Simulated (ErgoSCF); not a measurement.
# MgH2O2 (SMILES [OH][Mg][OH]): levels of theory compared

Aim: a comparison of 6 runs (HF/STO-3G, HF/3-21G, HF/def2-SVP, B3LYP/6-31G*, PBE0/def2-SVP, CAM-B3LYP/def2-TZVP) of MgH2O2. 

The results are computed with ErgoSCF 3.8.

### Step 1. The molecule

The species is MgH2O2 (5 atoms), meant as a singlet with charge 0. As SMILES, `[OH][Mg][OH]`. The shape comes from GFN2-xTB, which is rough for such elements, and wasn't checked as a minimum.

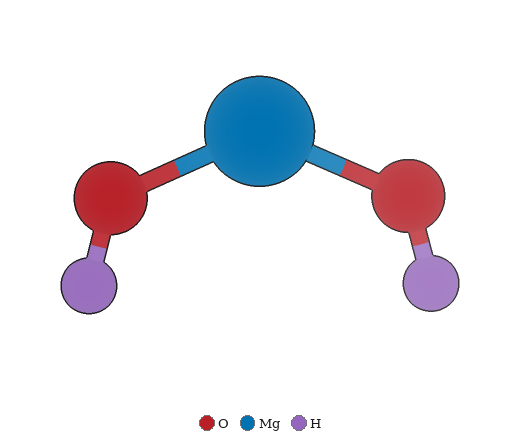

The structure, seen from a chosen angle (oxygen red, magnesium blue, hydrogen purple).

### Step 2. A single-point energy at HF/STO-3G (run 1)

The input, input.ego:

```
set_nthreads(1)
molecule_inline Angstrom
O     -1.437470    -0.280920    -0.623910
Mg     0.067690    -0.917820    -0.080860
O      1.473530    -0.177550     0.588660
H     -1.734150     0.624210    -0.608330
H      1.630390     0.752070     0.724440
EOF
scf.use_diagonalization = 1
basis = "STO-3G"
scf.output_mulliken_pop = 1
tmpdir = "."
scf.max_number_of_iterations = 120
run "HF"
```

The basis set STO-3G is read from a file made from the Basis Set Exchange's data (not shown).

The run is started by

```console
$ ergo < input.ego
```

The log of the run:

```text
[...]
INSC SCF_general constructor, number of basis functions: 21
[...]
INSC Energy   1 =       -297.06680817496
[...]
INDE E_LUMO =          0.32380950499
[...]
INSC Energy  11 =       -345.95417561113  ( diff     -0.000000000001023 )
[...]
RESC CONVERGED after  11 iterations.
RESC FINAL ENERGY:       -345.95417561113
[...]
INSC SCF: dipole_moment_x [atomic units] =       0.07090617
INSC SCF: dipole_moment_y [atomic units] =      -1.02093433
INSC SCF: dipole_moment_z [atomic units] =      -0.10001164
[...]
```

It took 0.95 s on 1 thread of Arm Neoverse V2, shared host; peak memory 0.26 GiB.

### Step 3. A single-point energy at HF/3-21G (run 2)

The input, job.ego:

```
set_nthreads("env")
scf.max_number_of_iterations = 120
scf.use_diagonalization = 1
scf.output_mulliken_pop = 1
basis = "3-21G"
spin_polarization = 0
tmpdir = "."
molecule_inline Angstrom
O  -1.437470 -0.280920 -0.623910
Mg 0.067690 -0.917820 -0.080860
O  1.473530 -0.177550 0.588660
H  -1.734150 0.624210 -0.608330
H  1.630390 0.752070 0.724440
EOF
run "HF"
```

The basis set 3-21G is read from a file made from the Basis Set Exchange's data (not shown).

The run is started by

```console
$ ergo job.ego
```

The log of the run:

```text
[...]
INSC SCF_general constructor, number of basis functions: 35
[...]
INSC Energy   1 =       -217.58119863678
[...]
INDE E_LUMO =          0.03090755567
[...]
INSC Energy  13 =       -348.57291394577  ( diff     -0.000000000001933 )
[...]
RESC CONVERGED after  13 iterations.
RESC FINAL ENERGY:       -348.57291394577
[...]
INSC SCF: dipole_moment_x [atomic units] =       0.02659875
INSC SCF: dipole_moment_y [atomic units] =      -0.46062992
INSC SCF: dipole_moment_z [atomic units] =      -0.05538508
[...]
```

Wall time 1.2 s (1 thread of Arm Neoverse V2, shared host); peak memory 0.26 GiB.

Run 3 isn't shown in full; the table further down has it.

### Step 4. A single-point energy at B3LYP/6-31G(d) (spherical functions) (run 4)

The input, ergo.in:

```
# single point, H2MgO2
set_nthreads(1)
tmpdir = "."
XC.sparse_mode = 0
XC.angint = 41
scf.output_mulliken_pop = 1
scf.max_number_of_iterations = 120
scf.use_diagonalization = 1
basis = "6-31G*"
XC.radint = 1e-11
spin_polarization = 0
molecule_inline
O   -2.71642461  -0.53086186  -1.17901903
Mg   0.12791556  -1.73442843  -0.15280325
O    2.78456814  -0.33552087   1.11240618
H   -3.27706856   1.17958594  -1.14957709
H    3.08099058   1.42120633   1.36899319
EOF
run "B3LYP-G"
```

The basis set 6-31G* is read from a file made from the Basis Set Exchange's data (not shown).

The run is started by

```console
$ ergo ergo.in
```

The log of the run:

```text
[...]
INDF Weighted mixed functional:
[...]
INSC Energy   1 =       -172.64777077954
[...]
INDE E_LUMO =         -0.07177985571
[...]
INSC Energy  16 =       -351.76541502102  ( diff     -0.000000000007788 )
[...]
RESC CONVERGED after  16 iterations.
RESC FINAL ENERGY:       -351.76541502102
[...]
INSC SCF: dipole_moment_x [atomic units] =       0.03321207
INSC SCF: dipole_moment_y [atomic units] =      -0.53614833
INSC SCF: dipole_moment_z [atomic units] =      -0.05814934
[...]
```

Wall time 9.3 s (1 thread of Arm Neoverse V2, shared host); peak memory 0.26 GiB.

Run 5 isn't shown in full; the table further down has it.

### Step 5. A single-point energy at CAM-B3LYP/def2-TZVP (run 6)

The input, geom.xyz:

```xyz
5
H2MgO2
O     -1.437470    -0.280920    -0.623910
Mg     0.067690    -0.917820    -0.080860
O      1.473530    -0.177550     0.588660
H     -1.734150     0.624210    -0.608330
H      1.630390     0.752070     0.724440
```

The input, input.ego:

```
set_nthreads(1)
molecule "geom.xyz"
tmpdir = "."
basis = "def2-TZVP"
scf.output_mulliken_pop = 1
scf.max_number_of_iterations = 120
scf.use_diagonalization = 1
XC.radint = 1e-11
XC.sparse_mode = 0
XC.angint = 41
run "Camb3lyp"
```

The basis set def2-TZVP is read from a file made from the Basis Set Exchange's data (not shown).

The run is started by

```console
$ ergo input.ego
```

The log of the run:

```text
[...]
INSC SCF_general constructor, number of basis functions: 106
[...]
INSC Energy   1 =       -103.47639993704
[...]
INDE E_LUMO =         -0.04202997764
[...]
INSC Energy  15 =       -351.81470343140  ( diff     -0.000000000022055 )
[...]
RESC CONVERGED after  15 iterations.
RESC FINAL ENERGY:       -351.81470343140
[...]
INSC SCF: dipole_moment_x [atomic units] =       0.04148419
INSC SCF: dipole_moment_y [atomic units] =      -0.65367718
INSC SCF: dipole_moment_z [atomic units] =      -0.06940745
[...]
```

It took 64 s on 1 thread of Arm Neoverse V2, shared host; peak memory 0.26 GiB.

### Step 6. The series

```
run                               level  integration grid  radint  energy (Eh)  dipole moment (D)  wall time
  1                           HF/STO-3G                 –       –  -345.954176               2.61     0.95 s
  2                            HF/3-21G                 –       –  -348.572914               1.18      1.2 s
  3                         HF/def2-SVP                 –       –  -350.360749               1.81        6 s
  4  B3LYP/6-31G* (spherical functions)             Turbo   1e-11  -351.765415               1.37      9.3 s
  5                       PBE0/def2-SVP             Turbo   1e-11  -351.323853               1.61      7.8 s
  6                 CAM-B3LYP/def2-TZVP             Turbo   1e-11  -351.814703               1.67       64 s
```

### Step 7. Results

| quantity | value |
| --- | --- |
| run 6: total energy | -351.81470 Eh |
| run 6: dipole moment | 1.67 D |

In words: The dipole moment (its size) runs from 1.18 D (HF/3-21G) to 2.61 D (HF/STO-3G). Totals of different functionals can't be ranked against each other. In run 1 the basis is minimal, so the values are rough. All runs together took 89 s, the longest 64 s.
